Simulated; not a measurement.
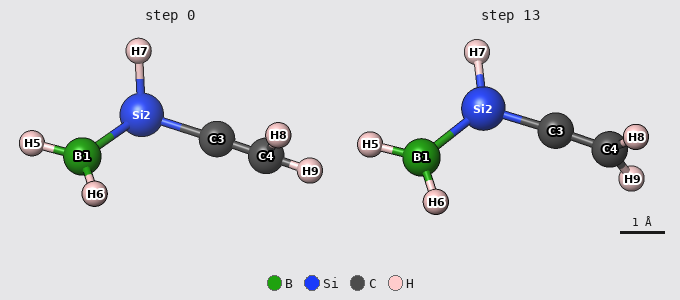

The structure of C$_{2}$H$_{5}$BSi before (left) and after (right) a relaxation, at one scale.

Style: ball-and-stick. Shown at a tilt.



All numbers below come from RKS PBE-D4/def2-SVP.

The input:
```yaml
crystal:
  periodic: [false, false, false]
  atoms:
    - {symbol: B, position_ang: [-0.452565, 0.772348, -1.635630]}
    - {symbol: Si, position_ang: [0.591429, -0.389094, -0.372956]}
    - {symbol: C, position_ang: [0.001056, -0.335701, 1.355041]}
    - {symbol: C, position_ang: [-0.409515, -0.281603, 2.488094]}
    - {symbol: H, position_ang: [-0.131862, 0.795526, -2.787930]}
    - {symbol: H, position_ang: [-1.379688, 1.443603, -1.296661]}
    - {symbol: H, position_ang: [2.020985, 0.031994, -0.393743]}
    - {symbol: H, position_ang: [-0.029090, 0.637508, 2.854307]}
    - {symbol: H, position_ang: [-0.769741, -0.236138, 3.490302]}
basis:
  gaussian: {orbitals: def2-SVP}
hamiltonian: {xc: pbe, dispersion: d4}
relax: {f_tol: 0.03, max_steps: 250}
```

Command:
```bash
dft run in.yaml --threads 2 --pin off --events-out ev --progress --plain --max-ram 4352MiB
```

What changed between the two?

Answer. Over 13 geometry steps the energy falls by 57.2 kcal/mol. The largest force component goes from 8.4 to 0.0029 eV/Å. The largest move after the best rigid fit is that of H9, 0.74 Å. Largest moves by element: H 0.74 Å, Si 0.44 Å, C 0.39 Å, B 0.03 Å. Among the contacts that change: C3–C4 1.206 → 1.316 Å, Si2–C3 1.827 → 1.741 Å, B1–Si2 2.008 → 1.950 Å, C4–H8 1.060 → 1.108 Å. Among the angles between lasting bonds that change: C3–C4–H9 179.8° → 122.0°, H8–C4–H9 76.1° → 116.0°, B1–Si2–H7 109.1° → 127.7°.

The run behind this (9 atoms in its input) took 18 s of wall time on 2 threads of Arm Neoverse V1. The host was shared with other jobs. The program was a development build.
